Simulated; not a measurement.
## Electronic structure of BrH3OSi···HF in real space

The calculation's input:

```
crystal:
  periodic: [false, false, false]
  atoms:
    - {symbol: Si, position_ang: [-1.014726, -0.074937, -0.394326]}
    - {symbol: F, position_ang: [2.183274, -0.192307, 0.822056]}
    - {symbol: H, position_ang: [-0.915690, -1.374492, -1.093481]}
    - {symbol: H, position_ang: [-2.343970, 0.548094, -0.522758]}
    - {symbol: O, position_ang: [-0.637611, -0.145631, 1.180899]}
    - {symbol: H, position_ang: [2.004141, 0.342943, 0.077300]}
    - {symbol: Br, position_ang: [0.449359, 1.257450, -1.479791]}
    - {symbol: H, position_ang: [0.275221, -0.361118, 1.410103]}
basis:
  gaussian: {orbitals: def2-TZVPP}
hamiltonian: {xc: pbe0, dispersion: d4}
output: {orbitals: {seedname: orbitals}}
```

Run with:

```sh
dft run in.yaml --threads 4 --pin off --events-out ev --progress --plain --max-ram 9574MiB
```

The product side of a reaction path; geometry: PBE0-D4/def2-TZVP.

Theory: RKS PBE0-D4/def2-TZVPP.

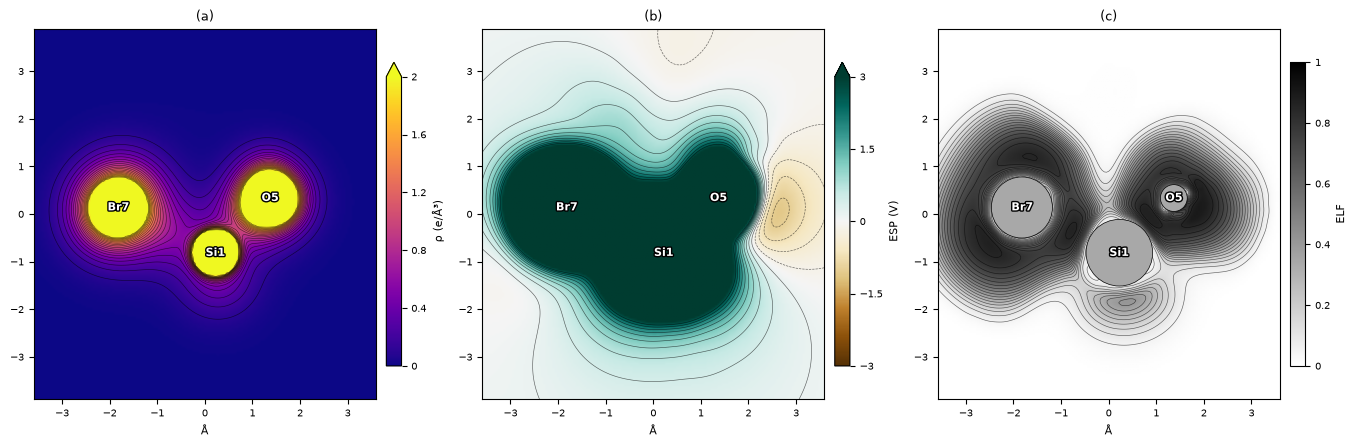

Figure 1. (a) electron density; (b) electrostatic potential; (c) electron localisation function on the plane of atoms O5, Si1 and Br7. Grey discs cover the atomic cores in the ELF map.

### Read the bonding off the picture.

The section cuts through Si, O and Br sites. Si–O (1.62 Å): the density is about 1.2 e/Å³ at the midpoint; the ELF peaks at about 0.85 between the atoms, as expected for a polar covalent bond. Si–Br (2.26 Å): ρ is about 0.74 e/Å³ halfway, with its minimum of 0.56 e/Å³ about 0.8 Å from Si; the ELF peaks at about 0.85 between the atoms (a polar covalent bond). The ELF also peaks beside Br7 and O5, away from the bonds: lone-pair regions. Outside the dense part of the complex the potential is most negative (−1.1 V) near O5.

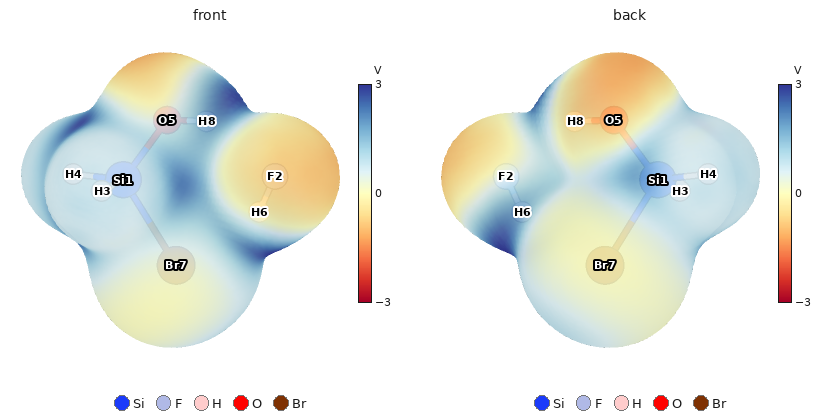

Figure 2. The electrostatic potential painted on the density surface at 0.004 e/bohr³, seen from the front and from behind; the colour scale runs from red (negative) to blue (positive).

### Where is the surface potential most negative and most positive?

The most negative region (about −1.2 V) lies over O5, the most positive (about +2.9 V) over Si1, H6 and H8. O5 is a likely acceptor of a hydrogen bond.

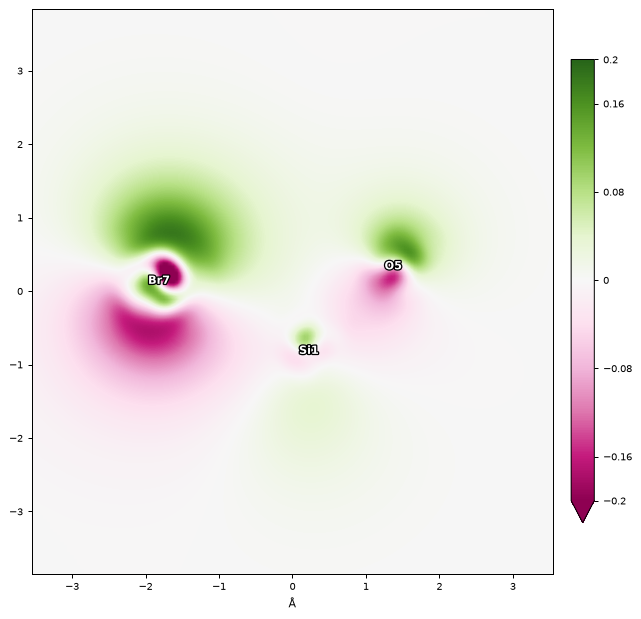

Figure 3. The HOMO on the plane of atoms O5, Si1 and Br7 (values in Å⁻³ᐟ²; the overall sign is arbitrary).

### Where does this orbital lie, and at what energy?

It lies mainly on Br7 (about 70 %), Si1 (about 10 %) and H3 (about 10 %); largely a lone pair of Br7. Its energy is −8.83 eV.

Time and hardware: the PBE0-D4/def2-TZVPP run behind this (8 atoms in its input) took 2.6 s on 4 threads of Arm Neoverse V1. The host was shared, and the program was a development build.
